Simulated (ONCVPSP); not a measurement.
# An ONCV potential for Cu, from input to tests

Do these settings give a usable potential? It is generated, then checked for transferability, scattering, ghosts and hardness.

The numbers are computed with ONCVPSP 4.0.1.1 (patched build) (PBEsol, scalar-relativistic, spin-unpolarised reference atom).

**1. Starting point**

The settings as typed:

```
element                 : copper (Cu, Z = 29)
type                    : optimised norm-conserving Vanderbilt (ONCV)
frozen core             : [Ne]
valence charge          : 19
reference configuration : 3s2 3p6 3d10 (charge +1)
partial waves           : 3s: rc 0.90 bohr, ncon 4, nbas 8, qcut 11.4 1/bohr, 3 projectors, debl 0.6 Ha; 3p: rc 1.05 bohr, ncon 3, nbas 6, qcut 12 1/bohr, 2 projectors, debl 3.6 Ha; 3d: rc 1.45 bohr, ncon 5, nbas 10, qcut 10 1/bohr, 1 projector; f scattering state at 0.22 Ha: rc 1.50 bohr, ncon 4, nbas 7, qcut 6.4 1/bohr, 2 projectors, debl 2.1 Ha
local potential         : polynomial inside 0.55 bohr (lpopt 1, dvloc0 0 Ha)
core correction         : Teter function, fcfact 5.5, rcfact 1.25
```

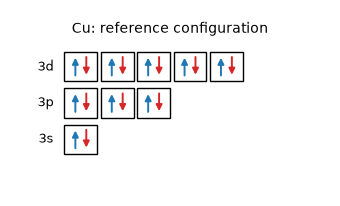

The outer shells as boxes. The arrows follow Hund's rule for the drawing; the calculation itself is spin-unpolarised.

An earlier all-electron run gives the scale for the radii.

All-electron outer shells of the reference configuration (PBEsol, scalar-relativistic, ld1.x):

```
shell  level (eV)  outermost node (bohr)  outermost maximum (bohr)
   3s     -122.98                   0.29                      0.61
   3p      -80.61                   0.26                      0.62
   3d      -13.64                      –                      0.60
   4s      -11.77                   0.89                      2.13
   4p       -6.39                   0.97                      2.77
```

**2. Generation**

The input, Cu.dat:

```
# ATOM AND REFERENCE CONFIGURATION
# atsym  z   nc   nv     iexc    psfile
  Cu 29.00    3    3  -116133      upf
#
#   n    l    f
    1    0    2.00
    2    0    2.00
    2    1    6.00
    3    0    2.00
    3    1    6.00
    3    2   10.00
#
# PSEUDOPOTENTIAL AND OPTIMIZATION
# lmax
    3
#
#   l,   rc,      ep,       ncon, nbas, qcut
    0    0.90    0.00    4    8   11.40
    1    1.05    0.00    3    6   12.00
    2    1.45    0.00    5   10   10.00
    3    1.50    0.22    4    7    6.40
#
# LOCAL POTENTIAL
# lloc, lpopt,  rc(5),   dvloc0
    4    1    0.55    0.00
#
# VANDERBILT-KLEINMAN-BYLANDER PROJECTORs
# l, nproj, debl
    0    3    0.60
    1    2    3.60
    2    1    0.60
    3    2    2.10
#
# MODEL CORE CHARGE
# icmod, fcfact, rcfact
    3    5.50    1.25
#
# LOG DERIVATIVE ANALYSIS
# epsh1, epsh2, depsh
   -6.00    5.00    0.04
#
# OUTPUT GRID
# rlmax, drl
    6.00    0.01
#
# TEST CONFIGURATIONS
# ncnf
    4
# nvcnf
#   n    l    f
    4
    3    0    2.00
    3    1    6.00
    3    2   10.00
    4    0    1.00
#
    3
    3    0    2.00
    3    1    6.00
    3    2    9.00
#
    3
    3    0    2.00
    3    1    6.00
    3    2    8.00
#
    4
    3    0    1.00
    3    1    6.00
    3    2   10.00
    4    0    1.00
#
```

Command:

```
$ oncvpsp.x < Cu.dat > Cu.out
```

The output, Cu.out (without the consistency checks and plot data):

```text
ONCVPSP  (Optimized Norm-Conservinng Vanderbilt PSeudopotential)
scalar-relativistic version 4.0.1.1, modified

#   n    l    f        energy (Ha)
    1    0    2.00    -3.2528908E+02
    2    0    2.00    -3.9313149E+01
    2    1    6.00    -3.3984502E+01
    3    0    2.00    -4.5195454E+00
    3    1    6.00    -2.9624308E+00
    3    2   10.00    -5.0135177E-01

Reference configufation results
  iterations    35
  all-electron total energy (Ha)   -1.65319260D+03

Begin loop to  construct optimized pseudo wave functions
and semi-local pseudopoentials for all angular momenta

WARNING wellstate: negative energy specified for n= 4 l=  0
WARNING scattering state with energy  0.25000000
WARNING will be used for the first projector

   Wellstate for l =  0  n =  5
     eigenvalue =   0.2500
     asymptotic potential =   0.7500
     half-point radius =  5.0455

   Wellstate for l =  0  n =  5
     eigenvalue =   0.8500
     asymptotic potential =   1.3500
     half-point radius =  3.2230

Calculating optimized projector #   1

 for l=   0

    Fraction of norm inside rc  0.782634
    Optimizing pswf for qcut=  11.40 a_B^-1,  ecut=  64.93 Ha
    Residual kinetic energy error=  2.02D-04 Ha

    Energy error per electron        Cutoff
         Ha          eV             Ha
         0.01000     0.27211       46.12
         0.00100     0.02721       56.92
         0.00010     0.00272       91.54
         0.00001     0.00027      218.43

Calculating optimized projector #   2

 for l=   0

    Fraction of norm inside rc  0.016679
    Optimizing pswf for qcut=  11.40 a_B^-1,  ecut=  64.93 Ha
    Residual kinetic energy error=  2.42D-05 Ha

    Energy error per electron        Cutoff
         Ha          eV             Ha
         0.01000     0.27211       28.02
         0.00100     0.02721       46.13
         0.00010     0.00272       58.11
         0.00001     0.00027       82.48

Calculating optimized projector #   3

 for l=   0

    Fraction of norm inside rc  0.022592
    Optimizing pswf for qcut=  11.40 a_B^-1,  ecut=  64.93 Ha
    Residual kinetic energy error=  3.95D-05 Ha

    Energy error per electron        Cutoff
         Ha          eV             Ha
         0.01000     0.27211       32.43
         0.00100     0.02721       48.93
         0.00010     0.00272       60.77
         0.00001     0.00027       91.96

   Wellstate for l =  1  n =  5
     eigenvalue =   0.6376
     asymptotic potential =   1.1376
     half-point radius =  4.3162

Calculating optimized projector #   1

 for l=   1

    Fraction of norm inside rc  0.845380
    Optimizing pswf for qcut=  11.98 a_B^-1,  ecut=  71.81 Ha
    Residual kinetic energy error=  2.78D-07 Ha

    Energy error per electron        Cutoff
         Ha          eV             Ha
         0.01000     0.27211       36.46
         0.00100     0.02721       46.00
         0.00010     0.00272       54.61
         0.00001     0.00027       61.63

Calculating optimized projector #   2

 for l=   1

    Fraction of norm inside rc  0.023757
    Optimizing pswf for qcut=  11.98 a_B^-1,  ecut=  71.81 Ha
    Residual kinetic energy error=  4.18D-08 Ha

    Energy error per electron        Cutoff
         Ha          eV             Ha
         0.01000     0.27211       24.62
         0.00100     0.02721       36.16
         0.00010     0.00272       45.61
         0.00001     0.00027       54.03

Calculating optimized projector #   1

 for l=   2

    Fraction of norm inside rc  0.813647
    Optimizing pswf for qcut=  10.00 a_B^-1,  ecut=  50.02 Ha
    Residual kinetic energy error=  2.48D-04 Ha

    Energy error per electron        Cutoff
         Ha          eV             Ha
         0.01000     0.27211       39.68
         0.00100     0.02721       45.99
         0.00010     0.00272       84.30
         0.00001     0.00027      177.08

   Wellstate for l =  3  n =  4
     eigenvalue =   0.2200
     asymptotic potential =   0.7200
     half-point radius =  7.8483

   Wellstate for l =  3  n =  5
     eigenvalue =   2.3200
     asymptotic potential =   2.8200
     half-point radius =  3.4012

Calculating optimized projector #   1

 for l=   3

    Fraction of norm inside rc  0.000863
    Optimizing pswf for qcut=   6.40 a_B^-1,  ecut=  20.45 Ha
    Residual kinetic energy error=  2.93D-06 Ha

    Energy error per electron        Cutoff
         Ha          eV             Ha
         0.01000     0.27211        1.21
         0.00100     0.02721        2.85
         0.00010     0.00272        7.97
         0.00001     0.00027       16.18

Calculating optimized projector #   2

 for l=   3

    Fraction of norm inside rc  0.097939
    Optimizing pswf for qcut=   6.40 a_B^-1,  ecut=  20.45 Ha
    Residual kinetic energy error=  1.67D-03 Ha

    Energy error per electron        Cutoff
         Ha          eV             Ha
         0.01000     0.27211       13.93
         0.00100     0.02721       22.08
         0.00010     0.00272       33.74
         0.00001     0.00027       72.25

Construct Vanderbilt / Kleinmman-Bylander projectors

B matrix Hermiticity error, ll=   0
   1   2   -4.8287E-04
   1   3   -6.5071E-04
   2   3   -1.5211E-05

  Orthonormal projector coefficients -6.3070E+02  3.1139E+01  4.4915E+00

B matrix Hermiticity error, ll=   1
   1   2   -3.5859E-04

  Orthonormal projector coefficients  1.3378E+01  1.8442E+00

B matrix Hermiticity error, ll=   3
   1   2    2.9375E-06

  Orthonormal projector coefficients -1.8921E+01 -6.8503E+00

Model core correction analysis
  based on d2Exc/dn_idn_j

d2excae - all-electron derivatives

   -4.222255D-02   -3.925372D-02   -2.784632D-02
   -3.925388D-02   -3.772521D-02   -2.753219D-02
   -2.784665D-02   -2.753238D-02   -2.553390D-02

d2excps - pseudofunction derivatives with no core correction

   -4.533032D-02   -4.264440D-02   -2.887387D-02
   -4.264463D-02   -4.073166D-02   -2.852434D-02
   -2.887413D-02   -2.852449D-02   -2.660716D-02

rms 2nd derivative error    2.283346E-03

rmatch, rhocmatch    0.3671   59.0205

Teter function model core charge with specified parameters

d2excps - pseudofunction derivatives with core correction

   -4.134851D-02   -3.942094D-02   -2.827813D-02
   -3.942103D-02   -3.790312D-02   -2.793999D-02
   -2.827834D-02   -2.794012D-02   -2.644820D-02

rms 2nd derivative error    5.156234E-04

Pseudoatom total energy -190.363261

Diagnostic tests using Vanderbilt-Kleinman-Bylander pseudopotentials
  1 or more projectors used as specified by nproj input data

   l    rcore       rmatch      e in        delta e   norm test  slope test

   0   0.9005441   0.9278866  -4.5195454  -0.0000399   1.0002344   1.0002622
   0   0.9005441   0.9278866   0.2500000   0.0000445   1.0006103   1.0006103
   0   0.9005441   0.9278866   0.8500000   0.0000624   1.0006440   1.0006440

   1   1.0520890   1.0840327  -2.9624308  -0.0000121   1.0001986   1.0002233
   1   1.0520890   1.0840327   0.6375692   0.0000841   1.0004585   1.0004585

   2   1.4532604   1.4973846  -0.5013518  -0.0000018   0.9999979   1.0000077

   3   1.5063689   1.5521055   0.2200000   0.0000285   1.0000551   1.0000551
   3   1.5063689   1.5521055   2.3200000   0.0000444   1.0003970   1.0003970

 Testing for bound ghosts
   n   l    E NL Schr. Eq   E Basis Diag.   E Cutoff

       0                     -412.364451    430.31  WARNING - GHOST(-)
   1   0       -4.519585       -4.519331    430.31

   2   1       -2.962443       -2.962263    140.21

   3   2       -0.501354       -0.499280    209.96

   4   3       -0.031974        0.667056    128.36

 Testing for highly-localized positive-energy ghosts
       l    <radius>/rc     E Basis Diag.   E Cutoff

       0        0.533392       53.440174    430.31  WARNING - GHOST(+)

       3        0.411522        3.107109    128.36  WARNING - GHOST(+)

Test configuration 0

   n   l     f        eae           eps        diff
   1   0  2.0000 -325.28907822
   2   0  2.0000  -39.31314948
   2   1  6.0000  -33.98450218
   3   0  2.0000   -4.51954537   -4.51958525   -3.99D-05
   3   1  6.0000   -2.96243084   -2.96244295   -1.21D-05
   3   2 10.0000   -0.50135177   -0.50135358   -1.81D-06

    Total energies and differences
      AE_ref= -1.65319260D+03  AE_tst= -1.65319260D+03  dif=  0.00D+00
      PS_ref= -1.90363261D+02  PS_tst= -1.90363261D+02  dif=  2.50D-12
      PSP excitation error= -2.50D-12

Test configuration 1

   n   l     f        eae           eps        diff
   1   0  2.0000 -324.97347039
   2   0  2.0000  -39.00749990
   2   1  6.0000  -33.67798976
   3   0  2.0000   -4.20429104   -4.20515975   -8.69D-04
   3   1  6.0000   -2.64592314   -2.64690500   -9.82D-04
   3   2 10.0000   -0.18594224   -0.18578884    1.53D-04
   4   0  1.0000   -0.16936025   -0.16962245   -2.62D-04

    Total energies and differences
      AE_ref= -1.65319260D+03  AE_tst= -1.65349048D+03  dif= -2.98D-01
      PS_ref= -1.90363261D+02  PS_tst= -1.90661273D+02  dif= -2.98D-01
      PSP excitation error=  1.34D-04

Test configuration 2

   n   l     f        eae           eps        diff
   1   0  2.0000 -325.91458699
   2   0  2.0000  -39.95090070
   2   1  6.0000  -34.62084051
   3   0  2.0000   -5.14282741   -5.14568273   -2.86D-03
   3   1  6.0000   -3.58067272   -3.58357488   -2.90D-03
   3   2  9.0000   -1.08797326   -1.08821131   -2.38D-04

    Total energies and differences
      AE_ref= -1.65319260D+03  AE_tst= -1.65240935D+03  dif=  7.83D-01
      PS_ref= -1.90363261D+02  PS_tst= -1.89579701D+02  dif=  7.84D-01
      PSP excitation error= -3.04D-04

Test configuration 3

   n   l     f        eae           eps        diff
   1   0  2.0000 -326.68603921
   2   0  2.0000  -40.74244185
   2   1  6.0000  -35.41044705
   3   0  2.0000   -5.89243288   -5.89769853   -5.27D-03
   3   1  6.0000   -4.32233233   -4.32786001   -5.53D-03
   3   2  8.0000   -1.79635582   -1.79242223    3.93D-03

    Total energies and differences
      AE_ref= -1.65319260D+03  AE_tst= -1.65097639D+03  dif=  2.22D+00
      PS_ref= -1.90363261D+02  PS_tst= -1.88147876D+02  dif=  2.22D+00
      PSP excitation error=  8.27D-04

Test configuration 4

   n   l     f        eae           eps        diff
   1   0  2.0000 -325.71601142
   2   0  2.0000  -39.63361804
   2   1  6.0000  -34.31394406
   3   0  1.0000   -4.79119894   -4.81488405   -2.37D-02
   3   1  6.0000   -3.22747311   -3.24837877   -2.09D-02
   3   2 10.0000   -0.72960754   -0.73280711   -3.20D-03
   4   0  1.0000   -0.50233903   -0.50248742   -1.48D-04

    Total energies and differences
      AE_ref= -1.65319260D+03  AE_tst= -1.64900899D+03  dif=  4.18D+00
      PS_ref= -1.90363261D+02  PS_tst= -1.86167267D+02  dif=  4.20D+00
      PSP excitation error= -1.24D-02
```

Wall time 7 s (1 thread of Neoverse-N1, shared host).

The projector energies used in the s channel were -4.520, 0.250, 0.850 Ha; the program set a typed value aside.

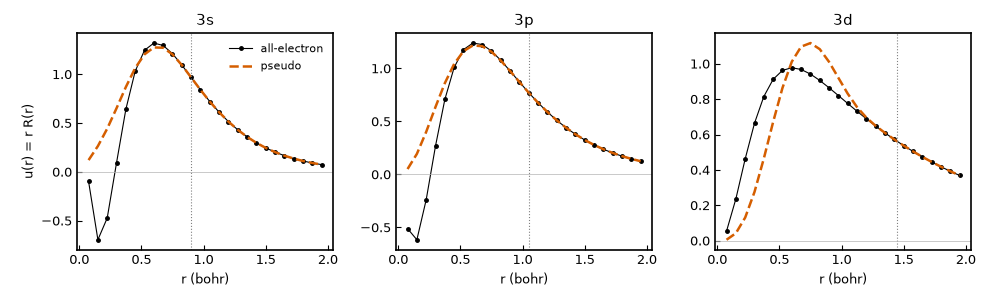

All-electron and pseudo partial waves (3s, 3p, 3d), with the matching radii dotted. The curves join 26 sampled radii, too few to resolve the innermost nodes.

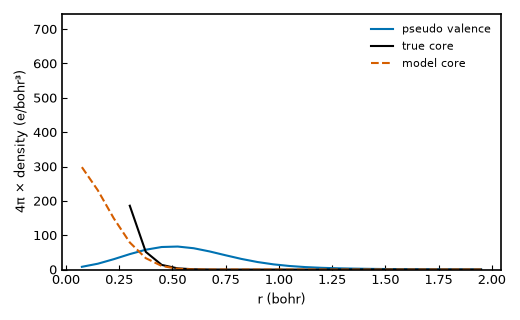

Valence density, true core and model core. The true core is left out near the nucleus, where the program caps it.

**3. Transferability, from the output's test configurations**

The tests as a table, with energies relative to 3s2 3p6 3d10.

| valence configuration | charge | ΔE all-electron (eV) | error AE − PS (meV) |
| --- | --- | --- | --- |
| 3s2 3p6 3d10 4s1 | 0 | -8.106 | +3.6 |
| 3s2 3p6 3d9 | +2 | 21.313 | -8.3 |
| 3s2 3p6 3d8 | +3 | 60.306 | +23 |
| 3s1 3p6 3d10 4s1 | +1 | 113.841 | -337 |

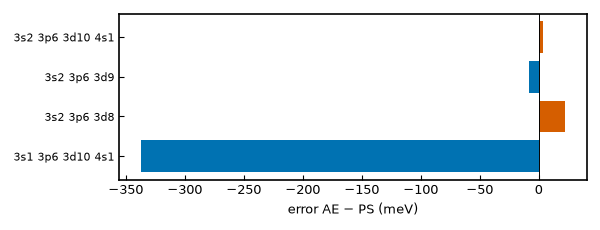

Error of the potential in each test configuration.

**4. Scattering by logarithmic derivatives**

Taken from the files of the generation run. The phase is arctan(r·R′/R) of the radial function R, unwrapped, with energies in Ha. A pole is an energy at which the radial function vanishes at the test radius. The pseudo phase is shifted by a multiple of π to meet the all-electron one at the reference energy. Levels narrower than the energy grid can be missing from the poles. The last column is the largest difference on the grid between −0.5 and +0.5 Ha.

| channel | radius (bohr) | reference (Ha) | poles AE | poles PS | window around the reference with phases within 0.05 rad (Ha) | largest difference near zero (rad) |
| --- | --- | --- | --- | --- | --- | --- |
| s | 0.91 | -4.52 | -0.96 | -0.96 | the whole range | 0.000 |
| p | 1.06 | -2.96 | -1.25 | -1.25 | the whole range | 0.000 |
| d | 1.47 | -0.50 | 0.03 | 0.05 | below 1.0 | 0.019 |
| f | 1.52 | 0.22 | none | 3.09 | below 3.0 | 0.000 |

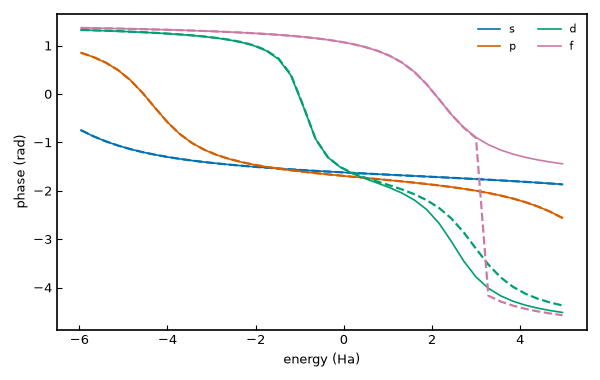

Phases by channel: all-electron solid, pseudo dashed.

**5. Convergence and ghost test**

From the same output: the cutoffs (Ha) at which the residual kinetic energy of the hardest occupied pseudo-wave falls to 1 and 0.1 mHa per electron are 57 Ha and 92 Ha.

The program's own ghost test: GHOST(-) flagged for s at -11221.0 eV; GHOST(+) flagged for s at 1454.2 eV, f at 84.5 eV.

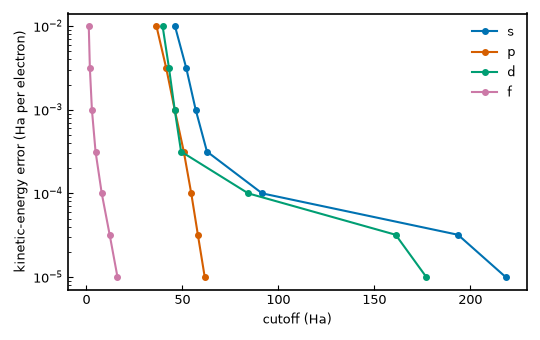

Convergence profile of the first projector's wave in each channel.

**6. What came out**

```
                                                quantity                           value
  cutoffs for 1 and 0.1 mHa per electron, occupied waves                 57 Ha and 92 Ha
                                            bound ghosts               s at -11221.01 eV
                                          GHOST(+) flags        s at 1454 eV, f at 85 eV
                            largest test error (AE − PS)  -337 meV, for 3s1 3p6 3d10 4s1
largest phase difference near zero energy, channels read                       0.019 rad
 rms error of d²Exc/dn², without and with the model core               2.28 and 0.52 mHa
                 projector energies reset by the program      s: -4.520, 0.250, 0.850 Ha
```

**Reading.** It has a bound ghost (s), a state that the atom doesn't have, and that rules the file out. The worst unpolarised test, 3s1 3p6 3d10 4s1, is off by 337 meV on 113.8 eV; by total energies transferability rates as fair for so large an energy. That test lies far up in energy; among those under 40 eV, nearer to bonding, the largest error is 8.3 meV. It counts as hard, with 57 Ha needed at the looser tolerance. At the looser tolerance the 3s wave is the slowest; 3p needs 46 Ha. Near zero energy the phases of the channels with partial waves agree within 0.019 rad. The program also flags highly localised states, GHOST(+) (s, f). All of this concerns the isolated atom, not yet a solid.
